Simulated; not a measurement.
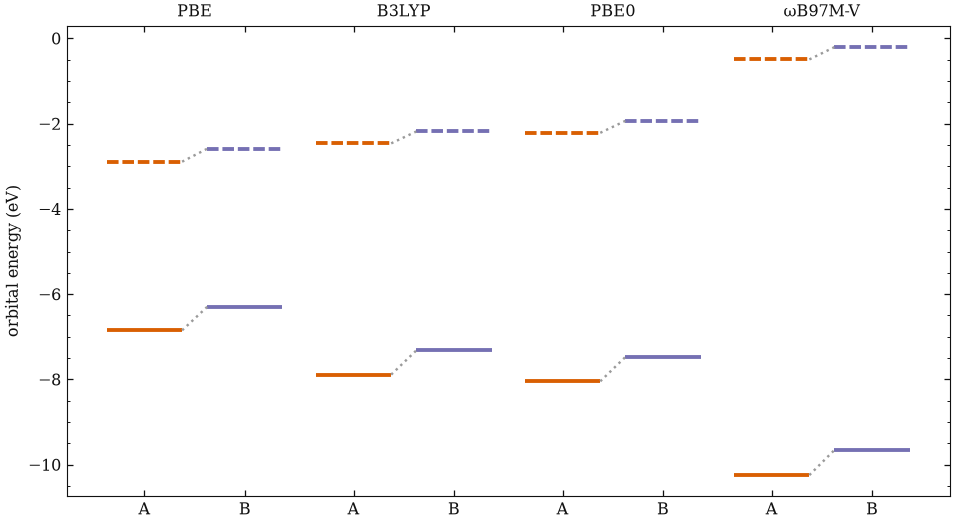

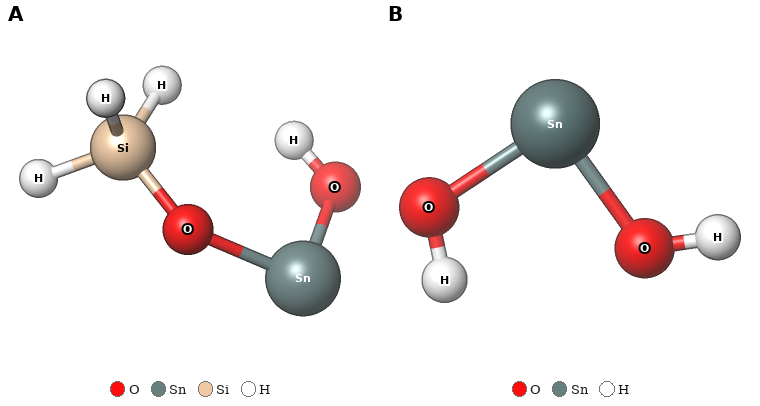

One change: A, SnSiH₄O₂ (SMILES [OH][Sn][O][SiH3]), becomes B, SnH₂O₂ (SMILES [OH][Sn][OH]). SiH₃ on O is replaced by H. HOMO (solid) and LUMO (dashed) computed in def2-TZVPP at PBE0-D4/def2-TZVP geometries, both minima by their frequencies, gas phase.

**What does the change do to HOMO and LUMO?**

PBE: the HOMO rises by 0.55 eV, the LUMO rises by 0.30 eV, and the separation goes from 3.96 to 3.71 eV. B3LYP: the HOMO rises by 0.57 eV, the LUMO rises by 0.28 eV, and the separation goes from 5.42 to 5.14 eV. PBE0: the HOMO rises by 0.57 eV, the LUMO rises by 0.28 eV, and the separation goes from 5.83 to 5.54 eV. ωB97M-V: the HOMO rises by 0.59 eV, the LUMO rises by 0.29 eV, and the separation goes from 9.75 to 9.45 eV.

**Do the functionals agree on the effect?**

They agree on the direction for both levels; the HOMO shift lies between 0.55 and 0.59 eV and the LUMO shift between 0.28 and 0.30 eV, while the separations themselves differ by up to 5.8 eV between functionals.

Note: core potentials past krypton; spin-orbit coupling is left out, and with Sn it can shift these values; one conformer of each flexible molecule.
